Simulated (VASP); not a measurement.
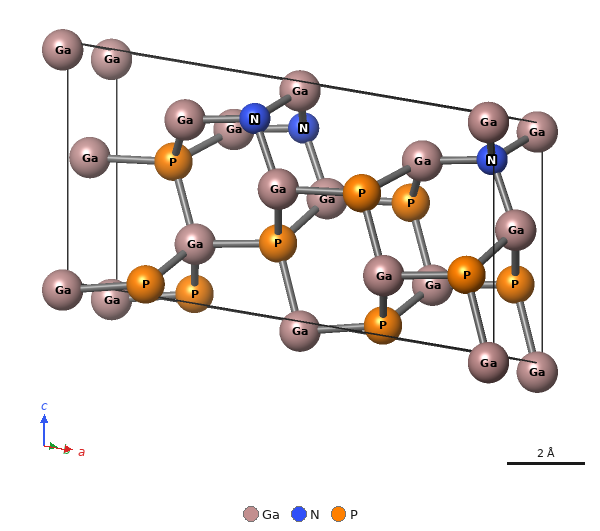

Figure 1. The structure as given in the input (ball-and-stick view of the cell 2 times as large as that of the calculation, set on its symmetry axes, seen at an oblique angle).

**Band-structure run of Ga$_{4}$P$_{3}$N (part 1 of 2)**

The run: band-structure run of Ga$_{4}$P$_{3}$N (8 atoms in the cell). Method and program: Kohn-Sham DFT of a periodic cell, LDA, VASP PAW LDA potentials, recommended, no spin polarisation (VASP 6.6.1).

**INCAR**
```
SYSTEM = Ga4P3N
ALGO = Normal ; EDIFF = 1E-6
ENCUT = 300 ; ISIF = 2
ISMEAR = 0 ; KPAR = 2
LASPH = .TRUE. ; LCHARG = .FALSE.
LREAL = .FALSE. ; LWAVE = .FALSE.
NBANDS = 46 ; NELM = 80
PREC = Accurate ; SIGMA = 0.02
```

**KPOINTS**
```
k-points
0
G
  4 4 2
  0 0 0
```

**KPOINTS_OPT**
```
path GYFLI,I1ZF1,YX1,XGN,MG
15
line-mode
reciprocal
 0.0000000000  0.0000000000  0.0000000000  G
 0.0000000000 -0.5000000000  1.0000000000  Y

 0.0000000000 -0.5000000000  1.0000000000  Y
 0.0000000000  0.2031250000  1.2812500000  F

 0.0000000000  0.2031250000  1.2812500000  F
 0.0000000000 -0.5000000000  0.5000000000  L

 0.0000000000 -0.5000000000  0.5000000000  L
 0.4687500000 -0.7343750000  0.5000000000  I

 0.5312500000 -0.2656250000 -0.5000000000  I1
 0.0000000000  0.0000000000 -0.5000000000  Z

 0.0000000000  0.0000000000 -0.5000000000  Z
 0.0000000000 -1.2031250000 -0.2812500000  F1

 0.0000000000 -0.5000000000  1.0000000000  Y
 0.3125000000 -0.6562500000  1.0000000000  X1

 0.6875000000 -0.3437500000  0.0000000000  X
 0.0000000000  0.0000000000  0.0000000000  G

 0.0000000000  0.0000000000  0.0000000000  G
 0.5000000000 -0.5000000000  0.5000000000  N

 0.5000000000 -0.5000000000  0.0000000000  M
 0.0000000000  0.0000000000  0.0000000000  G
```

**POSCAR**
```
Ga4P3N                                  
1.0
   -2.5708300445      2.5708300445     -0.0000000000
   -2.5621725098     -5.1330025543      2.5374732312
    2.5712460764      2.5712460764      5.0934682737
  Ga              N               P             
     4     1     3
Direct
     0.0119635172187108    0.0239270344374217    0.0380035232717567
     0.7243189108688282    0.4486378217376560    0.2428083823333027
     0.5053752650277249    0.0107505300554501    0.4648200175123065
     0.2578523788606579    0.5157047577213159    0.7503013685828570
     0.5606451231210205    0.1212902462420414    0.1876014069896328
     0.3091898917214063    0.6183797834428125    0.4225441985691192
     0.0635553518702270    0.1271107037404540    0.6883916984360676
     0.8170995613114245    0.6341991226228487    0.9555294043049576
```

Machine: 2 threads of AMD EPYC (Zen 3), 64 GiB of memory available, shared host.

Command:
```bash
cat potpaw_LDA.64/Ga_d/POTCAR potpaw_LDA.64/N/POTCAR potpaw_LDA.64/P/POTCAR > POTCAR
mpirun -np 2 vasp_std > vasp.out
```

**OSZICAR**
```
N       E                     dE             d eps       ncg     rms          rms(c)
DAV:   1     0.540058369377E+03    0.54006E+03   -0.23707E+04  1366   0.182E+03
DAV:   2     0.473091361448E+02   -0.49275E+03   -0.47246E+03  1328   0.480E+02
DAV:   3    -0.409834281137E+02   -0.88293E+02   -0.85614E+02  1492   0.153E+02
DAV:   4    -0.468192731437E+02   -0.58358E+01   -0.57838E+01  1724   0.407E+01
DAV:   5    -0.469674352197E+02   -0.14816E+00   -0.14783E+00  1612   0.601E+00    0.113E+01
DAV:   6    -0.442615148760E+02    0.27059E+01   -0.75950E+00  2158   0.284E+01    0.630E+00
DAV:   7    -0.441076274879E+02    0.15389E+00   -0.18061E+00  1450   0.816E+00    0.376E+00
DAV:   8    -0.440748010513E+02    0.32826E-01   -0.78638E-01  1930   0.718E+00    0.153E+00
DAV:   9    -0.440458529939E+02    0.28948E-01   -0.15094E-01  1760   0.502E+00    0.636E-01
DAV:  10    -0.440471714755E+02   -0.13185E-02   -0.37768E-02  1462   0.176E+00    0.184E-01
[... 95 further cycles ...]
DAV:   9    -0.533198414869E+04   -0.16177E-06     1006
       N       E                     dE             ncg
DAV:   1     0.874141978631E+04   -0.31226E+04      958
DAV:   2     0.371324096778E+04   -0.50282E+04      960
DAV:   3     0.285402093114E+04   -0.85922E+03     1070
DAV:   4     0.279707864018E+04   -0.56942E+02     1200
DAV:   5     0.279543099373E+04   -0.16476E+01     1174
DAV:   6     0.279536822899E+04   -0.62765E-01     1380
DAV:   7     0.279536740892E+04   -0.82007E-03     1188
DAV:   8     0.279536739392E+04   -0.15002E-04     1350
DAV:   9     0.279536739377E+04   -0.14944E-06      796
```

**Parts of OUTCAR**
```
SYSTEM = Ga4P3N
   EDIFF = 1E-6
   ENCUT = 300
   ISIF = 2
   ISMEAR = 0
   LASPH = .TRUE.
   LREAL = .FALSE.
   NELM = 80
   PREC = Accurate

 ion  position               nearest neighbor table
   1  0.012  0.024  0.038-   5 2.08   5 2.08   8 2.30   7 2.38
   2  0.724  0.449  0.243-   5 1.93   6 2.28   6 2.28   8 2.28
   3  0.505  0.011  0.465-   5 1.97   6 2.32   7 2.32   7 2.32
   4  0.258  0.516  0.750-   6 2.25   8 2.26   8 2.26   7 2.29
   5  0.561  0.121  0.188-   2 1.93   3 1.97   1 2.08   1 2.08
   6  0.309  0.618  0.423-   4 2.25   2 2.28   2 2.28   3 2.32
   7  0.064  0.127  0.688-   4 2.29   3 2.32   3 2.32   1 2.38
   8  0.817  0.634  0.956-   4 2.26   4 2.26   2 2.28   1 2.30

  LATTYP: Found a base centered monoclinic cell.
 ALAT       =    12.0077691571
 B/A-ratio  =     0.3027791980
 C/A-ratio  =     0.5211856577
 COS(beta)  =    -0.1826170808

  Lattice vectors:

 A1 = (  -5.1330025543,  -2.5621725098,   2.5374732312)
 A2 = (  -2.5621725098,  -5.1330025543,   2.5374732312)
 A3 = (   2.5712460764,   2.5712460764,   5.0934682737)

Analysis of symmetry for initial positions (statically):
=====================================================================
 Subroutine PRICEL returns:
 Original cell was already a primitive cell.

 Routine SETGRP: Setting up the symmetry group for a
 base centered monoclinic supercell.

 Subroutine GETGRP returns: Found  2 space group operations
 (whereof  2 operations were pure point group operations)
 out of a pool of  4 trial point group operations.

The static configuration has the point symmetry C_1h.

Analysis of symmetry for dynamics (positions and initial velocities):
=====================================================================
 Subroutine PRICEL returns:
 Original cell was already a primitive cell.

 Routine SETGRP: Setting up the symmetry group for a
 base centered monoclinic supercell.

 Subroutine GETGRP returns: Found  2 space group operations
 (whereof  2 operations were pure point group operations)
 out of a pool of  4 trial point group operations.

The dynamic configuration has the point symmetry C_1h.

 Subroutine INISYM returns: Found  2 space group operations
 (whereof  2 operations are pure point group operations),
 and found     1 'primitive' translations

----------------------------------------------------------------------------------------

                                     Primitive cell

  volume of cell :     134.3106

  direct lattice vectors                    reciprocal lattice vectors
    -2.570830045  2.570830045  0.000000000    -0.243236573  0.145742855  0.049216040
    -2.562172510 -5.133002554  2.537473231    -0.097493718 -0.097493718  0.098432081
     2.571246076  2.571246076  5.093468274     0.048569597  0.048569597  0.147292805

  length of vectors
     3.635702715  6.273054566  6.258277065     0.287797201  0.169407570  0.162521328

  position of ions in fractional coordinates (direct lattice)
     0.011963517  0.023927034  0.038003523
     0.724318911  0.448637822  0.242808382
     0.505375265  0.010750530  0.464820018
     0.257852379  0.515704758  0.750301369
     0.560645123  0.121290246  0.187601407
     0.309189892  0.618379783  0.422544199
     0.063555352  0.127110704  0.688391698
     0.817099561  0.634199123  0.955529404

  ion indices of the primitive-cell ions
   primitive index   ion index
                 1           1
                 2           2
                 3           3
                 4           4
                 5           5
                 6           6
                 7           7
                 8           8

----------------------------------------------------------------------------------------

 KPOINTS: k-points

Automatic generation of k-mesh.
 Grid dimensions read from file:
 generate k-points for:    4    4    2

 Generating k-lattice:

  Cartesian coordinates                     Fractional coordinates (reciprocal lattice)
    -0.060809143  0.036435714  0.012304010     0.250000000 -0.000000000  0.000000000
    -0.024373430 -0.024373430  0.024608020     0.000000000  0.250000000  0.000000000
     0.024284798  0.024284798  0.073646403     0.000000000  0.000000000  0.500000000

  Length of vectors
     0.071949300  0.042351892  0.081260664

  Shift w.r.t. Gamma in fractional coordinates (k-lattice)
     0.000000000  0.000000000  0.000000000

 Subroutine IBZKPT returns following result:
 ===========================================

 Found     14 irreducible k-points:

 Following reciprocal coordinates:
            Coordinates               Weight
  0.000000  0.000000  0.000000      1.000000
  0.250000 -0.000000 -0.000000      4.000000
  0.500000 -0.000000 -0.000000      2.000000
  0.000000  0.250000  0.000000      2.000000
  0.250000  0.250000  0.000000      4.000000
  0.500000  0.250000  0.000000      2.000000
  0.000000  0.500000  0.000000      1.000000
  0.000000  0.000000  0.500000      1.000000
  0.250000 -0.000000  0.500000      4.000000
  0.500000 -0.000000  0.500000      2.000000
  0.000000  0.250000  0.500000      2.000000
  0.250000  0.250000  0.500000      4.000000
  0.500000  0.250000  0.500000      2.000000
  0.000000  0.500000  0.500000      1.000000
   k-points           NKPTS =     14   k-points in BZ     NKDIM =     14   number of bands    NBANDS=     46
   number of dos      NEDOS =    301   number of ions     NIONS =      8
   total plane-waves  NPLWV =  31104
   dimension x,y,z NGX =    24 NGY =   36 NGZ =   36
   dimension x,y,z NGXF=    48 NGYF=   72 NGZF=   72
   ions per type =               4   1   3
   NGX,Y,Z   is equivalent  to a cutoff of  10.97,  9.54,  9.56 a.u.
   NGXF,Y,Z  is equivalent  to a cutoff of  21.95, 19.08, 19.13 a.u.
 SYSTEM =  Ga4P3N
   PREC   = accura    normal or accurate (medium, high low for compatibility)
   ISTART =      0    job   : 0-new  1-cont  2-samecut
   ICHARG =      2    charge: 1-file 2-atom 10-const
   ISPIN  =      1    spin polarized calculation?
   LNONCOLLINEAR =      F non collinear calculations
   LSORBIT =      F    spin-orbit coupling
   LASPH  =      T    aspherical Exc in radial PAW
   ENCUT  =  300.0 eV  22.05 Ry    4.70 a.u.   5.13  8.86  8.84*2*pi/ulx,y,z
   NELM   =     80;   NELMIN=  2; NELMDL= -5     # of ELM steps
   EDIFF  = 0.1E-05   stopping-criterion for ELM
   LREAL  =      F    real-space projection
   EDIFFG = 0.1E-04   stopping-criterion for IOM
   NSW    =      0    number of steps for IOM
   IBRION =     -1    ionic relax: 0-MD 1-quasi-New 2-CG
   NFREE  =      0    steps in history (QN), initial steepest desc. (CG)
   ISIF   =      2    stress and relaxation
   ISYM   =      2    0-nonsym 1-usesym 2-fastsym
   POTIM  = 0.5000    time-step for ionic-motion
   TEBEG  =    0.0;   TEEND  =   0.0 temperature during run
   PSTRESS=    0.0 pullay stress
   NELECT =      72.0000    total number of electrons
   NUPDOWN=      -1.0000    fix difference up-down
   EMIN   =  10.00;   EMAX   =-10.00  energy-range for DOS
   EFERMI =   0.00;   METHOD = LEGACY
   ISMEAR =     0;   SIGMA  =   0.02  broadening in eV -4-tet -1-fermi 0-gaus
   EFERMI_NEDOS =   21; number of points for ismear=-14 and -15
   IALGO  =     38    algorithm
   IMIX   =      4    mixing-type and parameters
     AMIX     =   0.40;   BMIX     =  1.00
     AMIX_MAG =   1.60;   BMIX_MAG =  1.00
  volume/ion in A,a.u.               =      16.79       113.30
  Fermi-wavevector in a.u.,A,eV,Ry     =   1.329889  2.513127 24.063346  1.768606
  Thomas-Fermi vector in A             =   2.459018
   LORBIT       =      0    0 simple, 1 ext, 2 COOP (PROOUT), +10 PAW based schemes
   GGA     = CA    functional components
   LHFCALC =     F    Hartree Fock is set to
   AEXX    =    0.0000 exact exchange contribution
   IVDW    =     0    specifies the selected vdW correction
   LEPSILON=     F    determine dielectric tensor
   LRPA    =     F    only Hartree local field effects (RPA)
 non-spin polarized calculation
 Gauss-broadening in eV      SIGMA  =   0.02
  energy-cutoff  :      300.00
  volume of cell :      134.31
 maximum number of plane-waves:      1599
 NGX is ok and might be reduce to    24
   NGX = 11   NGY = 17   NGZ = 17

 number of electron      71.9999948 magnetization

 Free energy of the ion-electron system (eV)
  ---------------------------------------------------
  ext. energy  EPLUGINS =         0.00000000
  ---------------------------------------------------
  free energy    TOTEN  =       -44.04757610 eV

  energy without entropy =      -44.04728558  energy(sigma->0) =      -44.04743084

 E-fermi :   5.7345     XC(G=0): -10.8526     alpha+bet :-12.0807

 val. band max:        5.7157130630   @ k =   0.0000   0.0000   0.0000
 cond. band min:       5.7533826252   @ k =   0.0000   0.0000   0.0000
 fundamental gap:      0.0376695621
 Fermi energy:         5.7345478441
```

Timing: the LDA band structure behind this (8 atoms in its input) needed 2.4 min of wall time on 2 MPI ranks of AMD EPYC 7R13 (Zen 3). The machine was shared with other jobs.
